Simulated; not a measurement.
## Electronic structure of C3H13BHfO4 in real space

The calculation's input:

```
crystal:
  periodic: [false, false, false]
  atoms:
    - {symbol: B, position_ang: [0.094730, -0.960009, -0.471503]}
    - {symbol: C, position_ang: [1.678334, -1.111966, -1.315731]}
    - {symbol: C, position_ang: [-1.077010, -1.151751, -1.527909]}
    - {symbol: C, position_ang: [0.114392, -1.861688, 0.838155]}
    - {symbol: H, position_ang: [1.132333, 0.016126, -0.702435]}
    - {symbol: O, position_ang: [0.254633, 0.570818, -0.094907]}
    - {symbol: Hf, position_ang: [-0.386079, 2.080788, 0.989965]}
    - {symbol: O, position_ang: [0.917140, 2.445426, 2.366537]}
    - {symbol: O, position_ang: [-0.572327, 3.622418, -0.155127]}
    - {symbol: O, position_ang: [-2.074613, 1.573873, 1.763502]}
    - {symbol: H, position_ang: [1.475931, -2.163466, -1.522846]}
    - {symbol: H, position_ang: [2.606484, -1.082192, -0.737270]}
    - {symbol: H, position_ang: [1.822789, -0.625698, -2.284951]}
    - {symbol: H, position_ang: [-0.976707, -0.500465, -2.401484]}
    - {symbol: H, position_ang: [-2.037053, -0.914818, -1.054845]}
    - {symbol: H, position_ang: [-1.147108, -2.183206, -1.887575]}
    - {symbol: H, position_ang: [-0.775154, -1.647052, 1.442136]}
    - {symbol: H, position_ang: [0.988878, -1.680442, 1.471254]}
    - {symbol: H, position_ang: [0.088864, -2.931246, 0.607074]}
    - {symbol: H, position_ang: [1.289582, 2.435603, 3.241751]}
    - {symbol: H, position_ang: [-0.409068, 4.490746, -0.506109]}
    - {symbol: H, position_ang: [-3.008970, 1.578100, 1.942117]}
basis:
  gaussian: {orbitals: def2-TZVPP}
hamiltonian: {xc: pbe0, dispersion: d4}
output: {orbitals: {seedname: orbitals}}
```

Command:

```sh
dft run in.yaml --threads 4 --pin off --events-out ev --progress --plain --max-ram 66560MiB --backend cuda --devices 0, --max-vram 37GiB
```

A transition-state structure; geometry: PBE0-D4/def2-TZVP; core potentials replace the inner electrons of Hf.

The calculation used RKS PBE0-D4/def2-TZVPP.

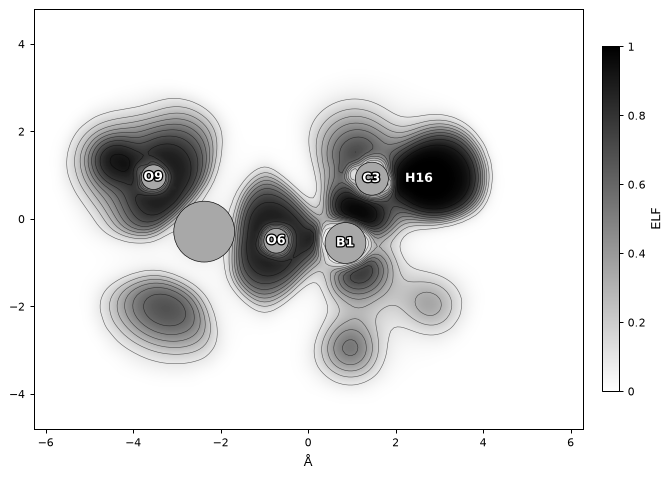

Figure 1. Electron localisation function on the plane of atoms C3, B1 and O6. Grey discs cover the atomic cores.

Q: What do the fields say about this system?

A: Atoms in the plane: B, C, O and H.
B–O (1.58 Å): the ELF peaks at about 0.85 between the atoms (a polar covalent bond).
C–B (1.59 Å): the ELF peaks at about 1 between the atoms; a shared electron pair.
C–H (1.09 Å): the ELF climbs to about 1 towards the hydrogen, as it does in any bond to H (an ordinary covalent bond to hydrogen).

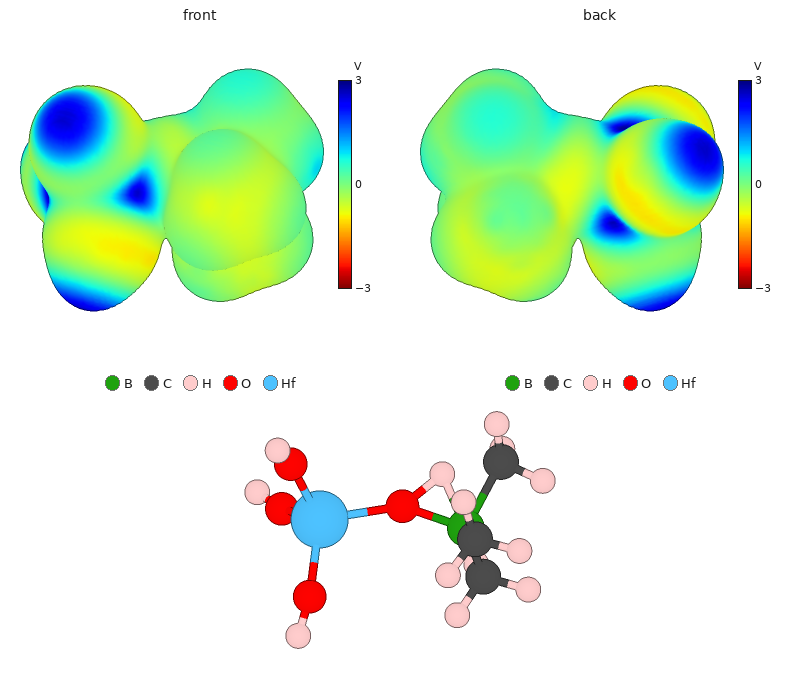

Figure 2. The molecular electrostatic potential painted on the density surface at 0.002 e/bohr³, seen from the front and from behind; red is negative and blue positive. The bare structure is drawn below in the same view.

Q: Which sites attract a positive test charge, and which a negative one?

A: A positive charge is drawn to the negative regions and a negative charge to the positive ones. The most negative region (about −1.0 V, or −23 kcal/mol for a unit charge) lies over O8, O9 and O10, the most positive (about +2.6 V, or +60 kcal/mol for a unit charge) over Hf7, H20, H21 and H22.

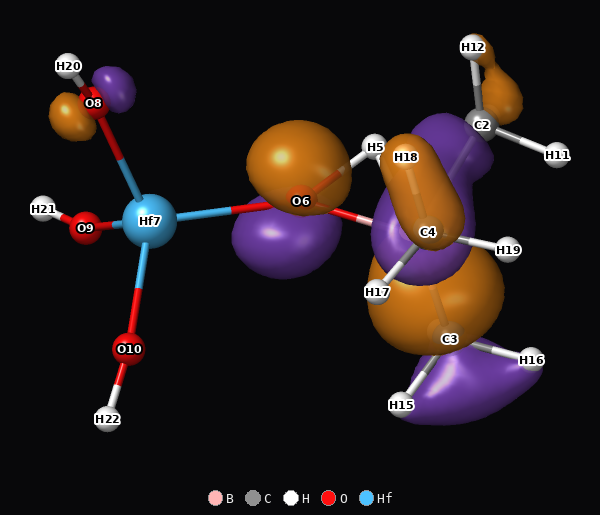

Figure 3. The HOMO at ±0.15 Å⁻³ᐟ² (orange and purple are the two phases), seen across its widest extent.

Q: What is the character of this orbital?

A: It lies mainly on C3 (about 25 %), O6 (about 20 %), B1 (about 15 %) and C4 (about 10 %). Its energy is −7.58 eV.

The PBE0-D4/def2-TZVPP run behind this (22 atoms in its input) took 5.5 s (wall time) on one NVIDIA H100 GPU, with 4 threads of AMD EPYC 7R13. The host and GPU were shared, so the time is rough. The program was a development build.
